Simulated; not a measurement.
# Sc3B2: one candidate structure

Aim: relax Sc3B2 from this start, A-type sesquioxide type (P-3m1, No. 164), and see where it ends.

Program: an electronic-structure code. Level of theory: DFT r2SCAN, scalar-relativistic, plane waves, PAW. These are calculated values, not measurements.

## (1) The system as given

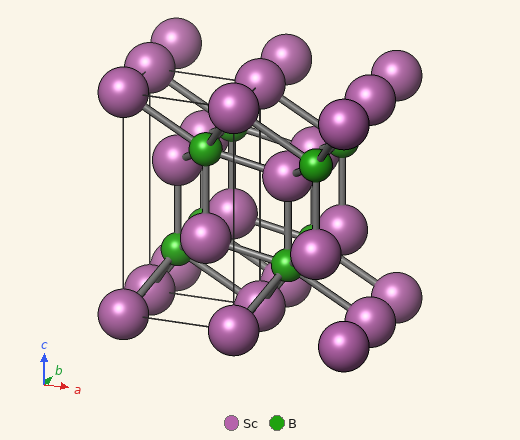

Start, viewed slightly off an axis; scandium pink, boron green. 2×2×1 cells are drawn. Atoms on the faces are drawn again on the opposite ones.

Structure file:

```cif
data_structure
_symmetry_space_group_name_H-M 'P 1'
_symmetry_Int_Tables_number 1
_cell_length_a 3.7189
_cell_length_b 3.7189
_cell_length_c 5.7859
_cell_angle_alpha 90.000
_cell_angle_beta 90.000
_cell_angle_gamma 120.000
_cell_volume 69.30
loop_
_atom_site_label
_atom_site_type_symbol
_atom_site_fract_x
_atom_site_fract_y
_atom_site_fract_z
_atom_site_occupancy
Sc1 Sc 0.00000 0.00000 0.00000 1
Sc2 Sc 0.33333 0.66667 0.64500 1
Sc3 Sc 0.66667 0.33333 0.35500 1
B1 B 0.33333 0.66667 0.24500 1
B2 B 0.66667 0.33333 0.75500 1
```

## (2) Probe: one point at the start

The input, input.yaml:

```yaml
crystal:
  lattice:
    - [3.7188647341, 0.0, 0.0]
    - [-1.8594323671, 3.220631333, 0.0]
    - [0.0, 0.0, 5.7859494468]
  atoms:
    - { symbol: Sc, position: [0.0, 0.0, 0.0] }
    - { symbol: Sc, position: [0.3333333333, 0.6666666667, 0.645] }
    - { symbol: Sc, position: [0.6666666667, 0.3333333333, 0.355] }
    - { symbol: B, position: [0.3333333333, 0.6666666667, 0.245] }
    - { symbol: B, position: [0.6666666667, 0.3333333333, 0.755] }
basis:
  ecutwfc: 500
kpoints:
  mp_grid: { grid: [6, 6, 4] }
hamiltonian:
  xc: r2scan
scf:
  occupations: { method: gaussian, width: 0.1 }
  lower_state_search: "off"
output:
  forces: true
  stress: true
  eigenvalues: true
```

Launch:

```
$ dft run input.yaml --threads 1 --pin off --max-ram 2560MiB --backend cpu --events-out ev --progress --plain --runs-dir out
```

Output, cut to the lines that bear on the results:

```text
Warning: RAYON_NUM_THREADS=1 ignored (pool sized by the plan → 1); use --threads N
[...]
Pseudopotentials: kind: paw
Pseudopotential: Sc, paw, valence charge 11, recommended cutoff 500 eV (meta_gga), Sc.paw
Pseudopotential: B, paw, valence charge 3, recommended cutoff 500 eV (meta_gga), B.paw
Functional definition: r2SCAN
[...]
Crystal: 5 atoms, lattice volume = 69.299 Å³
Basis set: ecut = 500 eV, 1773 PW (Γ), exchange–correlation on 120×120×180 points (64 copies of the dense FFT grid, shifted against one another)
Bands: 25, of which v1, the nominal top of the filled ones, is band 20 counted from 1 (19 counted from 0)
Symmetry: 12 space group operations
[...]
SCF converged after 8 iterations
Free energy (F): -6734.174177 eV
[...]
E sigma→0 (E₀):  -6734.166095 eV
Entropy (-TS):   -0.016164 eV (-3.233 meV/atom)
Fermi energy:    11.725360 eV
[...]
--- Forces (eV/Å), atoms counted from 1 ---
  atom   1  Sc     0.00000000    -0.00000000    -0.00000000
  atom   2  Sc    -0.00000000     0.00000000     0.88414573
  atom   3  Sc     0.00000000    -0.00000000    -0.88414573
  atom   4  B     -0.00000000     0.00000000    -1.85033266
  atom   5  B      0.00000000    -0.00000000     1.85033266
[...]
--- Stress (GPa, compression-positive) ---
       27.542407      -0.000000      -0.000000
       -0.000000      27.542407       0.000000
       -0.000000       0.000000      22.739880
  P = ⅓ Tr σ = 25.9416 GPa (259.416 kbar)
--- Band table (eV; the first three rows and the last of 24) ---
[... band rows left out ...]
[...]
```

Wall time 8.8 s (1 thread of Arm Neoverse V1, shared host); peak memory 0.52 GiB.

From the probe: pressure 25.9 GPa, largest force 1.85 eV/Å, gap on this mesh none (metal). Stress or forces are large, so a loose relaxation on a coarse mesh comes first.

(Part 1 of 3 ends here.)
